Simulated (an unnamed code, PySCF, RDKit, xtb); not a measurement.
# CH5NS: from the formula to a structure, part 2 of 2

Only the formula CH5NS is given. Aim: find the structure of lowest free energy at 298.15 K, then its properties.

xtb, the unnamed code and PySCF; isolated molecules.

### Step 11. Putting it together

Energies in kcal/mol from c680a; G adds the thermal terms to the CCSD(T)/def2-TZVP energy. The columns left of the relaxed level are at the tight-binding geometries.

| label | SMILES | spin | GFN2-xTB | HF/STO-3G | r2SCAN-D4/def2-SVP | B3LYP-D4/def2-TZVP | HF/def2-TZVP | MP2/def2-TZVP | CCSD(T)/def2-TZVP | G | share at equilibrium | T1 |
| --- | --- | --- | --- | --- | --- | --- | --- | --- | --- | --- | --- | --- |
| c680a | NCS | singlet | 0.0 | 0.0 | 0.0 | 0.0 | 0.0 | 0.0 | 0.0 | 0.0 | 100.0 % | 0.010 |
| c184a | CSN | singlet | 5.1 | 0.2 | 7.0 | 2.8 | 4.5 | 4.0 | 4.1 | 4.8 | < 0.1 % | 0.010 |
| c960a | CNS | singlet | 0.1 | 3.9 | 12.7 | 10.6 | 11.3 | 12.0 | 11.3 | 11.0 | < 0.1 % | 0.010 |

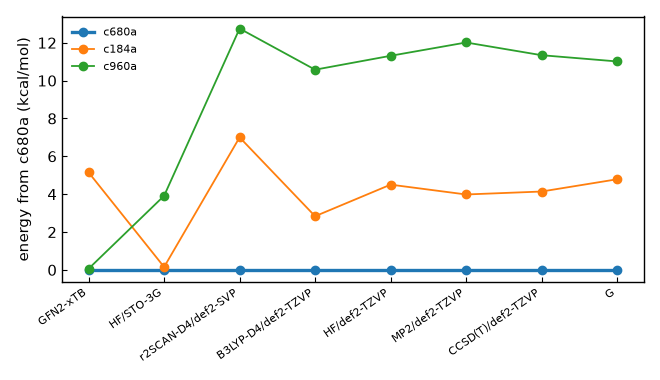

The finalists at each level, measured from c680a.

Lowest found: c680a, `NCS`, a singlet of point group C1. Bond lengths: C1–N2 1.451 Å, C1–S3 1.824 Å, N2–H4 1.013 Å, N2–H5 1.014 Å, C1–H6 1.098 Å, C1–H7 1.090 Å, S3–H8 1.344 Å. Angles: N2–C1–S3 111.7°, C1–N2–H4 110.9°, C1–N2–H5 110.9°, N2–C1–H6 115.5°, N2–C1–H7 108.8°, S3–C1–H6 103.4°, S3–C1–H7 109.5°, C1–S3–H8 96.0°, H4–N2–H5 108.5°, H6–C1–H7 107.7°.

```xyz
8

C    -1.1814   -0.2437    0.3012
N    -1.4583   -0.5433   -1.0914
S    -1.0141   -1.7617    1.2977
H    -2.3345   -1.0432   -1.1867
H    -1.5115    0.3075   -1.6412
H    -1.9619    0.3214    0.8269
H    -0.2585    0.3326    0.3598
H    -0.0245   -2.3028    0.5666
```

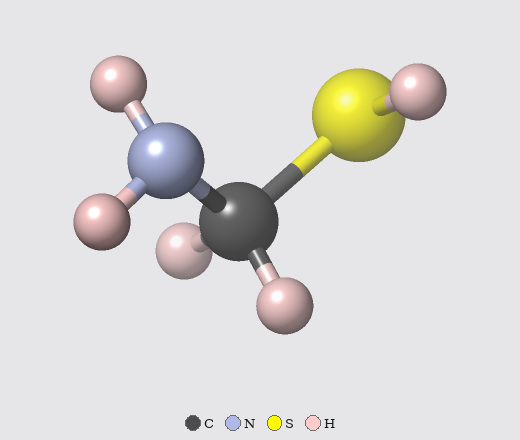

The lowest structure found, seen from a chosen angle (carbon dark grey, nitrogen light blue, sulfur yellow, hydrogen pink).

### Step 12. Density, orbitals and dipole (PBE0/def2-TZVPD)

Contents of input.yaml:

```yaml
basis:
  gaussian: {orbitals: def2-TZVPD}
crystal:
  periodic: [false, false, false]
  atoms:
    - {symbol: C, position_ang: [-1.181423, -0.243672, 0.301196]}
    - {symbol: "N", position_ang: [-1.458297, -0.543267, -1.091352]}
    - {symbol: S, position_ang: [-1.014086, -1.761656, 1.297748]}
    - {symbol: H, position_ang: [-2.334482, -1.043168, -1.186667]}
    - {symbol: H, position_ang: [-1.511498, 0.307500, -1.641185]}
    - {symbol: H, position_ang: [-1.961902, 0.321431, 0.826924]}
    - {symbol: H, position_ang: [-0.258539, 0.332634, 0.359769]}
    - {symbol: H, position_ang: [-0.024482, -2.302753, 0.566589]}
output: {forces: true, orbitals: {seedname: orbitals}}
hamiltonian: {xc: pbe0}
```

Launch:

```console
dft run input.yaml --threads 2 --pin off --max-ram 4350MiB --events-out events.jsonl --progress --plain --runs-dir runs
```

The program printed, shortened:

```text
Warning: RAYON_NUM_THREADS=2 ignored (pool sized by the plan → 2); use --threads N
Functional definition: PBE0
  name "PBE0"
[...]
923 factors; their error is unknown
[...]
mean field -13438.29772746 eV, -493.8483326790 hartree, gradient 1.5e-5 eV, S^2 0.000000; 0 other end points of the search recorded, 0 dependent functions left out
[...]
reference -13438.29776875 eV, -493.8483341963 hartree; 17, 17 occupied and 148, 148 virtual orbitals, 923 factors
Total energy: -13438.29776875 eV, -493.8483341963 hartree
Atom 0 at    -1.181423    -0.243672     0.301196 Å, force    -0.045803    -0.286320    -0.133638 eV/Å
Atom 1 at    -1.458297    -0.543267    -1.091352 Å, force     0.045495     0.021672     0.226613 eV/Å
Atom 2 at    -1.014086    -1.761656     1.297748 Å, force    -0.017587     0.236353    -0.177213 eV/Å
Atom 3 at    -2.334482    -1.043168    -1.186667 Å, force     0.020719     0.027244     0.012213 eV/Å
Atom 4 at    -1.511498     0.307500    -1.641185 Å, force    -0.008431    -0.021925     0.037524 eV/Å
Atom 5 at    -1.961902     0.321431     0.826924 Å, force    -0.020419    -0.000920     0.013203 eV/Å
Atom 6 at    -0.258539     0.332634     0.359769 Å, force     0.041808     0.003545     0.014000 eV/Å
Atom 7 at    -0.024482    -2.302753     0.566589 Å, force    -0.015783     0.020352     0.007297 eV/Å
Dipole moment:    -0.108563     0.331503    -0.208217 e Å
```

Wall time 2.2 s (2 threads of Arm Neoverse V2, shared host).

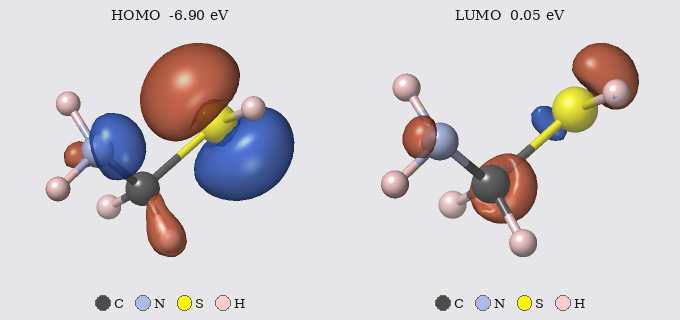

Frontier orbitals of this run, surfaces at ±0.2 Å^-3/2.

### Step 13. Frequencies after a tight-binding relaxation (GFN2-xTB)

Contents of start.xyz:

```xyz
8
c680a
C     -1.181423    -0.243672     0.301196
N     -1.458297    -0.543267    -1.091352
S     -1.014086    -1.761656     1.297748
H     -2.334482    -1.043168    -1.186667
H     -1.511498     0.307500    -1.641185
H     -1.961902     0.321431     0.826924
H     -0.258539     0.332634     0.359769
H     -0.024482    -2.302753     0.566589
```

Launch:

```console
xtb start.xyz --gfn 2 --ohess tight
```

The program printed, shortened:

```text
* xtb version 6.7.1
[...]
          :  # basis functions                  23          :
[...]
          :  # electrons                        20          :
[...]
          :  Hamiltonian                  GFN2-xTB          :
[...]
          :  net charge                          0          :
          :  unpaired electrons                  0          :
[...]
   *** convergence criteria satisfied after 10 iterations ***
[...]
   *** GEOMETRY OPTIMIZATION CONVERGED AFTER 8 ITERATIONS ***
[...]
   *** convergence criteria satisfied after 3 iterations ***
[...]
         ::                     SUMMARY                     ::
         :::::::::::::::::::::::::::::::::::::::::::::::::::::
         :: total energy             -10.831860611522 Eh    ::
         :: gradient norm              0.000227473967 Eh/a0 ::
         :: HOMO-LUMO gap              4.550504733916 eV    ::
         ::.................................................::
         :: SCC energy               -10.929542776266 Eh    ::
         :: -> isotropic ES            0.014460537927 Eh    ::
         :: -> anisotropic ES          0.001305112666 Eh    ::
         :: -> anisotropic XC          0.010087770594 Eh    ::
         :: -> dispersion             -0.003300516519 Eh    ::
         :: repulsion energy           0.097682164745 Eh    ::
         :: add. restraining           0.000000000000 Eh    ::
         :: total charge               0.000000000000 e     ::
         :::::::::::::::::::::::::::::::::::::::::::::::::::::
[...]
        10        2.0000           -0.3718107             -10.1175 (HOMO)
        11                         -0.2045827              -5.5670 (LUMO)
[...]
     #   Z          covCN         q      C6AA      α(0)
     1   6          3.724     0.081    19.342     6.280
     2   7          2.667    -0.334    28.583     7.940
     3  16          1.930    -0.290   153.611    20.860
     4   1          0.860     0.153     1.378     1.839
     5   1          0.860     0.146     1.430     1.873
     6   1          0.924     0.025     2.657     2.549
     7   1          0.924     0.045     2.389     2.417
     8   1          0.923     0.174     1.238     1.740
[...]
          | TOTAL ENERGY              -10.831860611522 Eh   |
          | TOTAL ENTHALPY            -10.764965502097 Eh   |
          | TOTAL FREE ENERGY         -10.797220645455 Eh   |
          | GRADIENT NORM               0.000227464716 Eh/α |
[...]
```

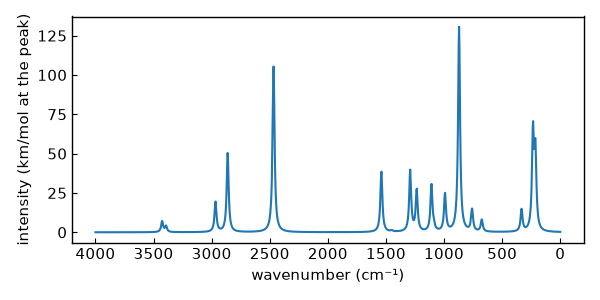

Harmonic infrared spectrum, unscaled, lines broadened by 10 cm⁻¹.

### Step 14. Electronic excitations (TD-PBE0/def2-SVPD)

An in-house driver calls PySCF's response routines at TD-PBE0/def2-SVPD; it has no typed input.

The program printed:

```text
coarse grid: 6872 points
cycle   1  E = -493.5489768877  dE =  1.250e-01  |g| = 2.951e-01  |ddm| = 3.153e+00
cycle   2  E = -493.5435469452  dE =  5.430e-03  |g| = 3.552e-01  |ddm| = 1.708e+00
cycle   3  E = -493.5715650917  dE = -2.802e-02  |g| = 3.847e-02  |ddm| = 8.614e-01
cycle   4  E = -493.5718937325  dE = -3.286e-04  |g| = 1.375e-02  |ddm| = 7.175e-02
cycle   5  E = -493.5719458061  dE = -5.207e-05  |g| = 3.037e-03  |ddm| = 2.375e-02
cycle   6  E = -493.5719480207  dE = -2.215e-06  |g| = 9.890e-04  |ddm| = 6.778e-03
final grid: 60808 points
cycle   7  E = -493.6156702979  dE = -1.367e-05  |g| = 6.152e-03  |ddm| = 4.176e-02
cycle   8  E = -493.6156627107  dE =  7.587e-06  |g| = 8.270e-03  |ddm| = 2.330e-02
cycle   9  E = -493.6156794476  dE = -1.674e-05  |g| = 5.030e-04  |ddm| = 1.349e-02
cycle  10  E = -493.6156795127  dE = -6.508e-08  |g| = 8.983e-05  |ddm| = 1.132e-03
cycle  11  E = -493.6156795149  dE = -2.204e-09  |g| = 2.671e-05  |ddm| = 1.743e-04
cycle  12  E = -493.6156795151  dE = -2.095e-10  |g| = 8.398e-06  |ddm| = 7.808e-05
converged SCF energy = -493.6156795151

Static polarisability (au): isotropic 45.606, principal 40.003 42.972 53.842

Singlet excitations
state   eV       nm        f      main configurations
  1   5.6367    220.0   0.01092   H->L 0.89
  2   6.3218    196.1   0.00643   H-1->L 0.82, H->L+2 0.10
  3   6.3845    194.2   0.04268   H->L+1 0.94
  4   6.8472    181.1   0.03527   H->L+2 0.72, H-1->L 0.13
  5   7.1037    174.5   0.02290   H-1->L+2 0.57, H-1->L+1 0.31
  6   7.2096    172.0   0.02316   H-1->L+1 0.60, H-1->L+2 0.20, H->L+4 0.14
  7   7.3049    169.7   0.03129   H->L+3 0.96
  8   7.4042    167.5   0.00990   H->L+4 0.73, H-1->L+2 0.12

Triplet excitations (Tamm-Dancoff, eV): 5.1774 5.9229 6.0645
```

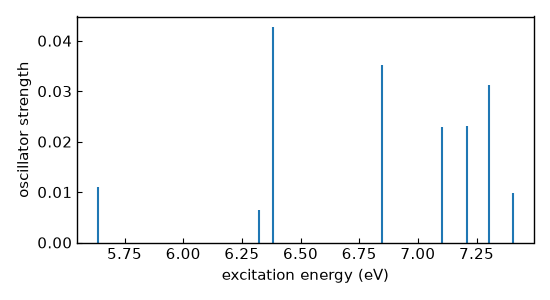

Vertical excitations as sticks.

The roots found:

| excited state | energy (eV) | strength |
| --- | --- | --- |
| 1 | 5.637 | 0.0109 |
| 2 | 6.322 | 0.0064 |
| 3 | 6.385 | 0.0427 |
| 4 | 6.847 | 0.0353 |
| 5 | 7.104 | 0.0229 |
| 6 | 7.210 | 0.0232 |
| 7 | 7.305 | 0.0313 |
| 8 | 7.404 | 0.0099 |

### Step 15. NMR shieldings (GIAO PBE0/pcSseg-1)

An in-house driver calls PySCF's response routines at GIAO PBE0/pcSseg-1; it has no typed input.

The program printed:

```text
coarse grid: 6872 points
cycle   1  E = -493.7224915576  dE =  1.534e-01  |g| = 3.168e-01  |ddm| = 2.380e+00
cycle   2  E = -493.7204551254  dE =  2.036e-03  |g| = 3.571e-01  |ddm| = 5.812e-01
cycle   3  E = -493.7469363680  dE = -2.648e-02  |g| = 3.967e-02  |ddm| = 2.782e-01
cycle   4  E = -493.7472560607  dE = -3.197e-04  |g| = 1.502e-02  |ddm| = 5.309e-02
cycle   5  E = -493.7473068412  dE = -5.078e-05  |g| = 2.299e-03  |ddm| = 1.870e-02
cycle   6  E = -493.7473077813  dE = -9.401e-07  |g| = 7.469e-04  |ddm| = 2.616e-03
final grid: 60808 points
cycle   7  E = -493.7642629030  dE = -1.323e-05  |g| = 6.325e-03  |ddm| = 1.602e-02
cycle   8  E = -493.7642559529  dE =  6.950e-06  |g| = 8.339e-03  |ddm| = 1.158e-02
cycle   9  E = -493.7642718304  dE = -1.588e-05  |g| = 3.504e-04  |ddm| = 6.983e-03
cycle  10  E = -493.7642718579  dE = -2.754e-08  |g| = 7.160e-05  |ddm| = 4.298e-04
cycle  11  E = -493.7642718591  dE = -1.175e-09  |g| = 2.131e-05  |ddm| = 9.884e-05
cycle  12  E = -493.7642718592  dE = -1.248e-10  |g| = 2.644e-06  |ddm| = 3.023e-05
converged SCF energy = -493.7642718592

GIAO shielding tensors (ppm)
atom      isotropic    diamagn.    paramagn.     s11        s22        s33       span
  0 C      138.321     245.148    -106.827    109.643    140.595    164.726     55.083
  1 N      220.189     313.853     -93.664    170.914    228.070    261.583     90.668
  2 S      550.524    1054.657    -504.133    359.778    501.321    790.474    430.695
  3 H       31.068      30.076       0.992     24.750     29.553     38.900     14.150
  4 H       30.605      30.969      -0.364     23.022     26.944     41.851     18.829
  5 H       27.898      29.261      -1.363     21.465     27.552     34.677     13.213
  6 H       27.698      30.846      -3.148     21.708     27.927     33.460     11.752
  7 H       29.374      28.862       0.512     23.210     27.083     37.828     14.619
```

Isotropic shieldings, averaged over atoms that the bond graph makes equivalent (absolute, not shifts):

| atoms | shielding (ppm) |
| --- | --- |
| C1 | 138.3 |
| N2 | 220.2 |
| S3 | 550.5 |
| H4, H5 | 30.84 |
| H6, H7 | 27.80 |
| H8 | 29.37 |

### Step 16. The cation at the same geometry (PBE0/def2-TZVPD)

input.yaml, as its differences from that of step 12:

```diff
@@ -1,3 +1 @@
-basis:
-  gaussian: {orbitals: def2-TZVPD}
 crystal:
@@ -13,3 +11,10 @@
     - {symbol: H, position_ang: [-0.024482, -2.302753, 0.566589]}
-output: {forces: true, orbitals: {seedname: orbitals}}
-hamiltonian: {xc: pbe0}
+basis:
+  gaussian:
+    orbitals: def2-TZVPD
+total_charge: 1
+magnetization:
+  spin_polarized: true
+  initial_magnetization: 1
+hamiltonian:
+  xc: {name: PBE0}
```

Launch:

```console
dft run input.yaml --threads 2 --pin off --max-ram 4350MiB --events-out events.jsonl --progress --plain --runs-dir runs
```

The program printed:

```text
Warning: RAYON_NUM_THREADS=2 ignored (pool sized by the plan → 2); use --threads N
Functional definition: PBE0
  name "PBE0"
  parameter a = 0.25
  parameter kappa = 0.804
  parameter beta = 0.06672455060314922
  exchange = (1 - a)*pbe_x(kappa = kappa, mu = beta*pi^2/3) + a*exact_x
  correlation = pbe_c(beta = beta)
923 factors; their error is unknown
mean field evaluation 1: about -13414.0806 eV, gradient 5.9e1 eV
mean field evaluation 2: about -13350.6992 eV, gradient 1.1e2 eV
mean field evaluation 4: about -13428.7509 eV, gradient 7.9e0 eV
mean field evaluation 8: about -13429.1156 eV, gradient 9.3e-1 eV
mean field evaluation 16: about -13429.1417 eV, gradient 3.9e-3 eV
mean field -13429.14172864 eV, -493.5118559283 hartree, gradient 4.6e-5 eV, S^2 0.756604; 2 other end points of the search recorded, 0 dependent functions left out
reference -13429.14175740 eV, -493.5118569852 hartree; 17, 16 occupied and 148, 149 virtual orbitals, 923 factors
Total energy: -13429.14175740 eV, -493.5118569852 hartree
```

It took 4.8 s on 2 threads of Arm Neoverse V2, shared host.

Difference from the parent: 9.16 eV.

### Step 17. The anion at the same geometry (PBE0/def2-TZVPD)

input.yaml, as its differences from that of step 16:

```diff
@@ -14,3 +14,3 @@
     orbitals: def2-TZVPD
-total_charge: 1
+total_charge: -1
 magnetization:
@@ -19,2 +19,4 @@
 hamiltonian:
-  xc: {name: PBE0}
+  xc: pbe0
+scf:
+  lower_state_search: "off"
```

Launch:

```console
dft run input.yaml --threads 2 --pin off --max-ram 4350MiB --events-out events.jsonl --progress --plain --runs-dir runs
```

The program printed, shortened:

```text
Warning: RAYON_NUM_THREADS=2 ignored (pool sized by the plan → 2); use --threads N
Functional definition: PBE0
  name "PBE0"
[...]
923 factors; their error is unknown
[...]
mean field -13437.13906359 eV, -493.8057525670 hartree, gradient 5.8e-6 eV, S^2 0.750328; 0 other end points of the search recorded, 0 dependent functions left out
reference -13437.13909789 eV, -493.8057538275 hartree; 18, 17 occupied and 147, 148 virtual orbitals, 923 factors
Total energy: -13437.13909789 eV, -493.8057538275 hartree
Checks for a lower state left out: stability, starts, cluster_reference, orbital_swaps, neighbouring_geometries, increment
```

Run time: 3.6 s. Hardware: 2 threads of Arm Neoverse V2, shared host.

Parent less the species with the added electron: -1.16 eV. The extra electron isn't bound at this geometry, so the number measures the basis, not the molecule.

### Step 18. The triplet at the same geometry (PBE0/def2-TZVPD)

Contents of input.yaml:

```yaml
basis:
  gaussian:
    orbitals: def2-TZVPD
crystal:
  periodic: [false, false, false]
  atoms:
    - {symbol: C, position_ang: [-1.181423, -0.243672, 0.301196]}
    - {symbol: N, position_ang: [-1.458297, -0.543267, -1.091352]}
    - {symbol: S, position_ang: [-1.014086, -1.761656, 1.297748]}
    - {symbol: H, position_ang: [-2.334482, -1.043168, -1.186667]}
    - {symbol: H, position_ang: [-1.511498, 0.307500, -1.641185]}
    - {symbol: H, position_ang: [-1.961902, 0.321431, 0.826924]}
    - {symbol: H, position_ang: [-0.258539, 0.332634, 0.359769]}
    - {symbol: H, position_ang: [-0.024482, -2.302753, 0.566589]}
magnetization:
  spin_polarized: true
  initial_magnetization: 2
hamiltonian:
  xc: pbe0
```

Launch:

```console
dft run input.yaml --threads 2 --pin off --max-ram 4350MiB --events-out events.jsonl --progress --plain --runs-dir runs
```

The program printed:

```text
Warning: RAYON_NUM_THREADS=2 ignored (pool sized by the plan → 2); use --threads N
Functional definition: PBE0
  name "PBE0"
  parameter a = 0.25
  parameter kappa = 0.804
  parameter beta = 0.06672455060314922
  exchange = (1 - a)*pbe_x(kappa = kappa, mu = beta*pi^2/3) + a*exact_x
  correlation = pbe_c(beta = beta)
923 factors; their error is unknown
mean field evaluation 1: about -13425.4956 eV, gradient 4.2e1 eV
mean field evaluation 2: about -13401.1552 eV, gradient 7.6e1 eV
mean field evaluation 4: about -13433.0546 eV, gradient 5.4e0 eV
mean field evaluation 8: about -13433.2367 eV, gradient 1.9e-1 eV
mean field evaluation 16: about -13433.2594 eV, gradient 5.0e-3 eV
mean field evaluation 32: about -13431.8924 eV, gradient 1.1e1 eV
mean field -13433.25943135 eV, -493.6631787117 hartree, gradient 3.0e-5 eV, S^2 2.006350; 4 other end points of the search recorded, 0 dependent functions left out
reference -13433.25948199 eV, -493.6631805728 hartree; 18, 16 occupied and 147, 149 virtual orbitals, 923 factors
Total energy: -13433.25948199 eV, -493.6631805728 hartree
```

Wall time 5.4 s (2 threads of Arm Neoverse V2, shared host).

It lies 5.04 eV above the singlet.

### Step 19. Stability of the closed-shell solution (PBE0/def2-SVP)

Contents of mol.xyz:

```xyz
8
CH5NS
C     -1.181423    -0.243672     0.301196
N     -1.458297    -0.543267    -1.091352
S     -1.014086    -1.761656     1.297748
H     -2.334482    -1.043168    -1.186667
H     -1.511498     0.307500    -1.641185
H     -1.961902     0.321431     0.826924
H     -0.258539     0.332634     0.359769
H     -0.024482    -2.302753     0.566589
```

Contents of calc.py:

```python
from pyscf import gto, dft

mol = gto.M(
    atom='mol.xyz',
    basis='def2-svp',
    verbose=3,
    max_memory=3100,
)

myscf = dft.RKS(mol, xc='pbe0')
myscf = myscf.density_fit(auxbasis='def2-universal-jkfit')
myscf.grids.level = 3
myscf.max_cycle = 100
myscf.kernel()
if not myscf.converged:
    myscf = myscf.newton().run(myscf.mo_coeff, myscf.mo_occ)

e_final = myscf.e_tot
print('E = %.10f Eh' % e_final)
mo_i, mo_e, stable_i, stable_e = myscf.stability(internal=True, external=True, return_status=True)
print('stable: internal', stable_i, 'external', stable_e)
```

Launch:

```console
OMP_NUM_THREADS=2 python calc.py
```

The program printed:

```text
converged SCF energy = -493.597149574029
E = -493.5971495740 Eh
<class 'pyscf.df.df_jk.DFRKS'> wavefunction is stable in the internal stability analysis
<class 'pyscf.df.df_jk.DFRKS'> wavefunction is stable in the real -> complex stability analysis
<class 'pyscf.df.df_jk.DFRKS'> wavefunction is stable in the RHF/RKS -> UHF/UKS stability analysis
stable: internal True external True
```

### Step 20. Outcome

The summary covers parts 1 to 2.

```
                                                     quantity                                                                   value
                                       lowest structure found                                                        NCS, singlet, C1
                                                next finalist                                  CSN, singlet, 4.8 kcal/mol higher in G
                    share at equilibrium, among the finalists                                                                 100.0 %
                                                       funnel  10 starts, 9 minima at GFN2-xTB, 8 screening runs, 3 relaxed, 3 ranked
harmonic wavenumbers, lowest and highest (B3LYP-D4/def2-TZVP)                                                       242 and 3563 cm⁻¹
                          rotational constants, same geometry                                              1.082, 0.1818, 0.1663 cm⁻¹
                              dipole moment (PBE0/def2-TZVPD)                                                                  1.95 D
                                HOMO energy (PBE0/def2-TZVPD)                                                                -6.90 eV
                                LUMO energy (PBE0/def2-TZVPD)                                                                 0.05 eV
                              HOMO–LUMO gap (PBE0/def2-TZVPD)                                                                 6.95 eV
                        lowest excitation (TD-PBE0/def2-SVPD)                                                     5.64 eV (f = 0.011)
                 strongest of the states computed, same level                                                     6.38 eV (f = 0.043)
          lowest triplet excitation, same level, Tamm-Dancoff                                                                 5.18 eV
                                   vertical ionisation energy                                                                 9.16 eV
                                   vertical electron affinity                      -1.16 eV (unbound: the value depends on the basis)
                                vertical triplet less singlet                                                                +5.04 eV
```

**Reading.** The search ends on `NCS`. The margin of 4.8 kcal/mol over the next finalist is beyond the usual error of the last level; it says nothing of structures that weren't ranked. GFN2-xTB, HF/STO-3G, r2SCAN-D4/def2-SVP, B3LYP-D4/def2-TZVP, HF/def2-TZVP and MP2/def2-TZVP already put its bonding pattern lowest among the structures in one piece. Lowest found is not proven lowest: the search is finite, and each finalist counts with one conformer. Patterns outside the rules of the enumeration were met only by chance.
